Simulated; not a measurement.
# Run report: Fe₃Co, single-point calculation

System: Fe₃Co (Fm-3m, 4 atoms in the cell).
Method: DFT, PBE, plane waves, PAW, spin-polarised.

The structure was made by swapping elements on the sites of another compound; it need not be a known phase. Figures and captions count atoms from 1; the log counts them from 0 in places.

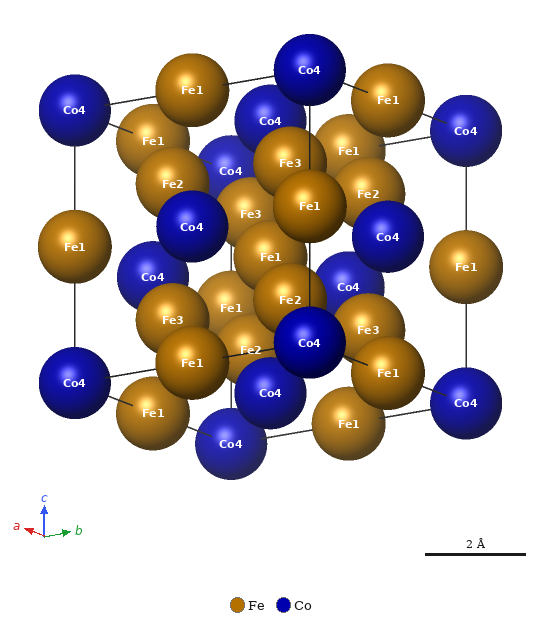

Fig. 1: The structure as given in the input (spheres-only view of the cell 4 times as large as that of the calculation, set on its symmetry axes, seen at an oblique angle; atoms are numbered from 1 in the order of the input).

### The input
```yaml
crystal:
  lattice:
    - [0.0, 2.847532675, 2.847532675]
    - [2.847532675, 0.0, 2.847532675]
    - [2.847532675, 2.847532675, 0.0]
  atoms:
    - { symbol: Fe, position: [0.5, 0.5, 0.5], spin: 2.82 }
    - { symbol: Fe, position: [0.25, 0.25, 0.25], spin: 2.82 }
    - { symbol: Fe, position: [0.75, 0.75, 0.75], spin: 2.82 }
    - { symbol: Co, position: [0.0, 0.0, 0.0], spin: 2.02 }
basis:
  ecutwfc: "18.4 Ry"
kpoints:
  mp_grid: { grid: [14, 14, 14] }
hamiltonian:
  xc: pbe
scf:
  occupations: { method: gaussian, width: 0.1 }
  algorithm: direct_min
output:
  forces: true
  eigenvalues: true
  stress: true
magnetization:
  spin_polarized: true
```

Command:
```bash
dft run input.yaml --threads 1 --pin off --max-ram 2560MiB --backend cpu --events-out ev --progress --plain --runs-dir out
```

### The program's output
```
Warning: basis.ecutwfc = 250.34475346308957 eV is below the records' recommended 420 eV, and the density's cutoff is lower with it unless basis.ecutrho_ratio is high enough to keep the records' density cutoff: compare with a run at a higher cutoff
Engine: dft, x86_64-unknown-linux-gnu
Pseudopotentials: kind: paw
Pseudopotential: Fe, paw, valence charge 16, recommended cutoff 420 eV (normal), Fe.paw
Pseudopotential: Co, paw, valence charge 17, recommended cutoff 420 eV (normal), Co.paw
Functional definition: PBE
  parameter kappa = 0.804
  parameter beta = 0.06672455060314922
  exchange = pbe_x(kappa = kappa, mu = beta*pi^2/3)
  correlation = pbe_c(beta = beta)
Crystal: 4 atoms, lattice volume = 46.178 Å³
Basis set: ecut = 250.34475346308957 eV, 411 PW (Γ), exchange–correlation on 48×48×48 points (8 copies of the dense FFT grid, shifted against one another)
Bands: 46, of which v1, the nominal top of the filled ones, is band 33 counted from 1 (32 counted from 0)
Symmetry: 48 space group operations
Space group: Fm-3m (ITA 225), of the structure as read, at distance tolerance 3.6e-5 Å
Magnetic group: BNS 225.116 (UNI 1618), of the structure as read, at distance tolerance 3.6e-5 Å
k-points: 104 of 2744
Non-local potential: Fe, projectors of the file, l = 0: 3, l = 1: 2, l = 2: 3, l = 3: 1
Non-local potential: Co, projectors of the file, l = 0: 3, l = 1: 2, l = 2: 3, l = 3: 1
PAW form: soft (Blöchl's): semilocal exchange-correlation on the pseudo side does not see the compensation charge
PAW one-centre angular grid: Fe, 590 points (default); XC on 64 Gauss nodes
PAW one-centre angular grid: Co, 590 points (default); XC on 64 Gauss nodes
Initial density: superposition of atomic densities (chi_scale 0.1, normalization cell)
Starting moments: Σ|m| = 10.48 μB on 4 of 4 sites
Initial wavefunctions: pseudopotential atomic-orbital guess
Functional: x = pbe(κ = 0.804, μ = 0.2195149727645171), c = pbe(β = 0.06672455060314922)
iter 1 solved again at ethr=9.82e-3 eV; its pass at ethr=1.00e-1 eV (dr2=6.38e0 eV) is discarded
SCF iter   1: F=—  HF=-18556.154762 eV  |F-HF|=—  |Δ(HF+E_count)|=         —  Δρ=9.70e-2 (↑7.62e-2 ↓9.70e-2)  dr2=6.50e0  dr2_m=3.24e-1  M=9.341 μB ∫|m|=9.521 μB  β_m=0.30  ethr=9.82e-3  ⟨swp⟩=2.2  Hψ=45731  notcnv=0
Mixer restart at iter 1: flushing history
preconditioner: auto → Kerker (q_TF=auto, 2.888 Å⁻¹)  [metal: Δε(μ)=0.004 eV  Ē_g=8.410 eV  σ=0.100 eV  W_gap=0.02  n_scr=14 (ndim 8)  ℏωp=31.4 eV  f_vac=0.000  D(μ)=3.15/eV (n_scr^D=26)]
spin=Collinear: Kerker preconditioning applied to the charge; magnetization (m = ρ↑ − ρ↓) channel mixes plain (no charge-response kernel on spin).
iter 2 solved again at ethr=2.67e-4 eV; its pass at ethr=9.82e-3 eV (dr2=1.73e-1 eV) is discarded
SCF iter   2: F=—  HF=-18552.268098 eV  |F-HF|=—  |Δ(HF+E_count)|=    3.89e0  Δρ=4.09e-2 (↑2.29e-2 ↓4.09e-2)  dr2=1.73e-1  dr2_m=3.80e-1  M=9.730 μB ∫|m|=10.051 μB  β_m=0.34  ethr=2.67e-4  ⟨swp⟩=2.2  Hψ=38836  notcnv=0  defer=20
SCF iter   3: F=—  HF=-18553.341932 eV  |F-HF|=—  |Δ(HF+E_count)|=    1.07e0  Δρ=3.98e-2 (↑3.98e-2 ↓2.62e-2)  dr2=6.05e-1  dr2_m=2.78e-1  M=9.723 μB ∫|m|=10.142 μB  ethr=2.66e-4  ⟨swp⟩=3.1  Hψ=24922  notcnv=0  defer=9
Mixer restart at iter 3: flushing history
SCF iter   4: F=—  HF=-18555.254747 eV  |F-HF|=—  |Δ(HF+E_count)|=    1.91e0  Δρ=4.42e-2 (↑1.85e-2 ↓4.42e-2)  dr2=1.40e0  dr2_m=1.36e-1  M=9.404 μB ∫|m|=10.002 μB  ethr=2.66e-4  ⟨swp⟩=3.6  Hψ=26934  notcnv=0  defer=3
SCF iter   5: F=—  HF=-18555.145458 eV  |F-HF|=—  |Δ(HF+E_count)|=   1.09e-1  Δρ=4.49e-3 (↑2.09e-3 ↓4.49e-3)  dr2=1.69e-2  dr2_m=1.06e-3  M=9.459 μB ∫|m|=10.092 μB  ethr=2.66e-4  ⟨swp⟩=2.3  Hψ=19194  notcnv=0  defer=6
Mixer restart at iter 5: flushing history
SCF iter   6: F=—  HF=-18555.144761 eV  |F-HF|=—  |Δ(HF+E_count)|=   6.97e-4  Δρ=3.84e-4 (↑3.84e-4 ↓1.36e-4)  dr2=2.03e-5  dr2_m=2.61e-5  M=9.458 μB ∫|m|=10.094 μB  ethr=2.61e-5  ⟨swp⟩=2.0  Hψ=16414  notcnv=0
Mixer restart at iter 6: flushing history
SCF iter   7: F=—  HF=-18555.144760 eV  |F-HF|=—  |Δ(HF+E_count)|=   8.21e-7  Δρ=1.90e-4 (↑1.63e-4 ↓1.90e-4)  dr2=4.65e-5  dr2_m=4.18e-7  M=9.458 μB ∫|m|=10.095 μB  ethr=3.13e-8  ⟨swp⟩=3.1  Hψ=21605  notcnv=0
SCF iter   8: F=—  HF=-18555.144754 eV  |F-HF|=—  |Δ(HF+E_count)|=   6.07e-6  Δρ=1.69e-5 (↑1.69e-5 ↓9.89e-6)  dr2=2.55e-8  dr2_m=7.15e-8  M=9.458 μB ∫|m|=10.095 μB  ethr=3.13e-8  ⟨swp⟩=2.0  Hψ=16386  notcnv=0
Mixer restart at iter 8: flushing history
SCF iter   9: F=—  HF=-18555.144754 eV  |F-HF|=—  |Δ(HF+E_count)|=   2.67e-8  Δρ=1.28e-6 (↑1.26e-6 ↓1.28e-6)  dr2=6.41e-10  dr2_m=4.40e-10  M=9.458 μB ∫|m|=10.095 μB  β_m=0.34  ethr=3.92e-11  ⟨swp⟩=3.0  Hψ=17721  notcnv=0
SCF iter  10: F=-18555.144754 eV  HF=-18555.144754 eV  |F-HF|=3.11e-9  |Δ(HF+E_count)|=  1.82e-11  Δρ=2.49e-6 (↑6.68e-7 ↓2.49e-6)  dr2=3.66e-9  dr2_m=5.43e-10  M=9.458 μB ∫|m|=10.095 μB  ethr=1.74e-12 (applied; sched 1.00e-12)  ⟨swp⟩=3.0  Hψ=18334  notcnv=0
SCF 1 converged in 10 iterations: F = -18555.144754 eV  dr2 = 3.66e-9
  Residual-converged pass: ⟨swp⟩=1.0  Hψ=9570  notcnv=0  max |occ|·‖R‖ = 6.4e-6 eV (tolerance 6.7e-6 eV)  dr2=3.66e-9  dr2_m=5.43e-10  dr2_onsite=9.62e-10  max |Δocc| = 2.8e-13
  greatest PAW one-centre occupation: 1.015 electrons in one spin orbital (limit 2), on the Fe atom at site 0 (counted from 0), in its partial waves of l = 1
```

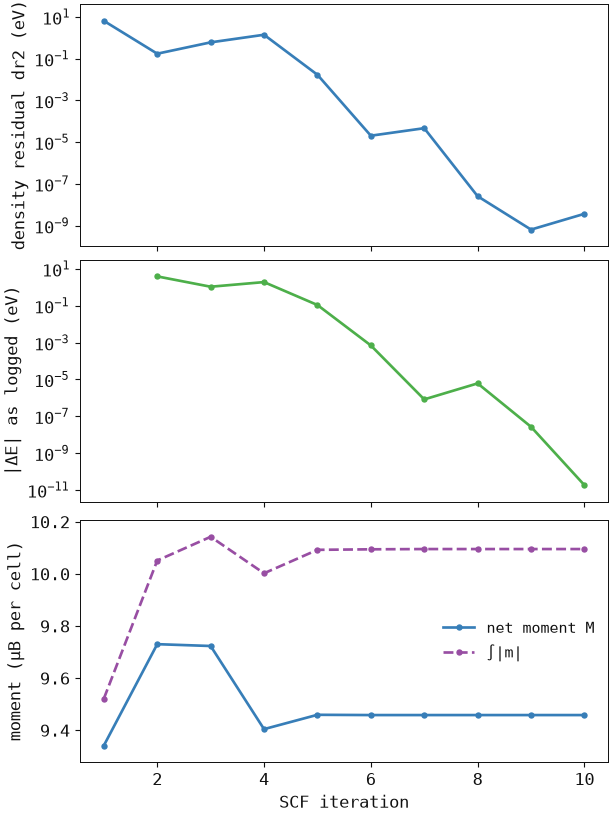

Fig. 2: Convergence of the self-consistent field: density residual dr2, size of the energy change and magnetic moment against the SCF iteration. The residual falls unevenly and jumps up by a factor of two or more 4 times on the way down. The net moment goes from 9.3 to 9.5 μB per cell.

```
SCF converged after 10 iterations
Magnetization: 9.4578 μB (37.2289 up, 27.7711 down)
Absolute magnetization: 10.0955 μB (∫|ρ↑−ρ↓|, with the PAW one-centre terms)
Spin contamination: 0.1873 ħ² per cell (⟨S²⟩ above its minimum at these occupations)
Per-site moments (μB) at R_I (Å): [(2.506081461965625, 1.0172396992957065), (2.73888262862348, 1.0172396992957065), (2.7388826286234793, 1.0172396992957065), (1.7403572689899653, 1.0172396992957065)]
Free energy (F): -18555.144754 eV
Harris-Foulkes:  -18555.144754 eV  (|F-HF|=3.11e-9)
Internal energy: -18555.134630 eV  (E = F + TS)
E sigma→0 (E₀):  -18555.139692 eV
Entropy (-TS):   -0.010124 eV (-2.531 meV/atom)
Fermi energy:    17.908430 eV
--- Per-component energies (eV) ---
  E_band       = -940.311930
  E_kinetic    = 1528.963101
  E_local      = -9263.564074  (includes V_loc(G=0)·N_el)
  E_nonlocal   = 1209.097288
  E_hartree    = 3911.422109
  E_xc         = -510.583081
  E_vxc        = -657.650753  (∫ρ·V_xc dr)
  E_paw        = -5707.795126  (= ΣΔE_a)
  E_vpaw       = -1580.003189  (= ΣTr[D̂ρ^β])
  E_aug_tail   = 0.003275  (compensation charges beyond the density's cutoff)
  E_ewald      = -9722.678122
  E_smearing   = -0.010124  (= −TS)
  E_closure    = -0.000000  (closes the sum)
  Σ components = -18555.144754   (vs F -18555.144754, Δ=0.00e0)
--- Forces (eV/Å), atoms counted from 1 ---
  atom   1  Fe     0.00000000    -0.00000000    -0.00000000
  atom   2  Fe     0.00000000     0.00000000     0.00000000
  atom   3  Fe     0.00000000     0.00000000     0.00000000
  atom   4  Co     0.00000000    -0.00000000    -0.00000000
  max |Σ_I F_I| component: 4.63e-18 eV/Å
--- Stress (GPa, compression-positive) ---
       12.912202       0.000000      -0.000000
       -0.000000      12.912202       0.000000
       -0.000000      -0.000000      12.912202
  P = ⅓ Tr σ = 12.9122 GPa (129.122 kbar)
--- Band table (eV; the first three rows and the last of 208) ---
  k-point 0 ↑: bands = ["-78.4589", "-71.0796", "-71.0745", "-70.5918", "-41.9807", "-41.9807", "-41.9807", "-37.0028", "-37.0028", "-37.0028", "-36.9802", "-36.9802", "-36.9802", "-36.4299", "-36.4299", "-36.4299", "9.4389", "12.8532", "12.8532", "14.4394", "14.4394", "14.4394", "14.6430", "14.6430", "14.6430", "15.8623", "15.8623", "15.8623", "16.4042", "16.4042", "16.5692", "16.5692", "16.8375", "16.8375", "17.2433", "17.2433", "17.2433", "26.0257", "26.0257", "26.0257", "26.0303", "26.0303", "26.0303", "27.5787", "27.5787", "27.5787"]
  k-point 1 ↑: bands = ["-78.4511", "-71.0780", "-71.0737", "-70.5908", "-41.9791", "-41.9791", "-41.9767", "-37.0055", "-37.0029", "-37.0029", "-36.9778", "-36.9778", "-36.9702", "-36.4276", "-36.4276", "-36.4268", "9.5166", "12.8855", "12.8855", "14.3607", "14.4256", "14.4256", "14.6669", "14.6669", "14.6954", "15.8521", "15.8521", "15.9096", "16.4036", "16.4036", "16.5708", "16.5708", "16.8333", "16.8333", "17.1452", "17.2294", "17.2294", "24.4745", "25.3863", "25.3863", "26.7832", "26.7832", "26.9014", "27.4078", "27.4078", "27.5507"]
  k-point 2 ↑: bands = ["-78.4433", "-71.0828", "-71.0679", "-70.5889", "-41.9853", "-41.9853", "-41.9844", "-37.0006", "-37.0006", "-36.9938", "-36.9793", "-36.9793", "-36.9668", "-36.4776", "-36.4523", "-36.4523", "9.7446", "13.0525", "13.0525", "14.3434", "14.4108", "14.4108", "14.7275", "14.7314", "14.7314", "15.4499", "15.4499", "15.6127", "16.3449", "16.3449", "16.6001", "16.6001", "16.7939", "16.7939", "16.9414", "17.2659", "17.2659", "22.9134", "24.8746", "24.8746", "26.9400", "26.9515", "26.9515", "27.5129", "27.6767", "27.6767"]
  k-point 103 ↓: bands = ["-76.3737", "-67.8986", "-67.8963", "-67.6882", "-39.9523", "-39.9499", "-39.9207", "-33.9864", "-33.9280", "-33.9036", "-33.9027", "-33.8672", "-33.8669", "-33.6397", "-33.6196", "-33.5790", "14.1907", "14.2313", "14.3613", "14.3642", "16.4441", "16.5394", "16.5503", "16.8340", "16.9512", "17.0473", "17.1525", "17.1824", "18.3986", "18.5045", "18.7254", "18.8338", "19.3892", "19.5307", "19.7662", "19.9466", "20.1157", "20.1715", "20.3667", "20.4035", "28.2857", "28.3761", "29.7812", "29.9026", "35.7411", "36.0178"]
```

### Key numbers

| quantity | value |
| --- | --- |
| outcome | converged |
| space group (tolerance 0.01 Å) | Fm-3m (225) |
| electrons treated | 65 |
| free energy | −18555.1448 eV |
| Fermi energy | 17.908 eV |
| gap on the k-point mesh | none (metallic) |
| net moment of the cell | 9.46 μB |
| integrated absolute moment | 10.10 μB |
| pressure | 12.91 GPa |
| largest force (length of the vector) | under 0.001 eV/Å |
| hardware | 1 thread of Intel Xeon (Granite Rapids), 192 GiB of memory available, shared host |
| wall time | 81 s |
| peak memory | 1.2 GiB |

### Remarks

Settings chosen away from the usual ones: scf.algorithm set to direct_min; basis.ecutwfc set to 18.4 Ry (from 420). These settings are looser than, or depart from, a standard set-up, so the numbers are not reference values for this system. Warnings of the run: the cutoff is below the recommended one.
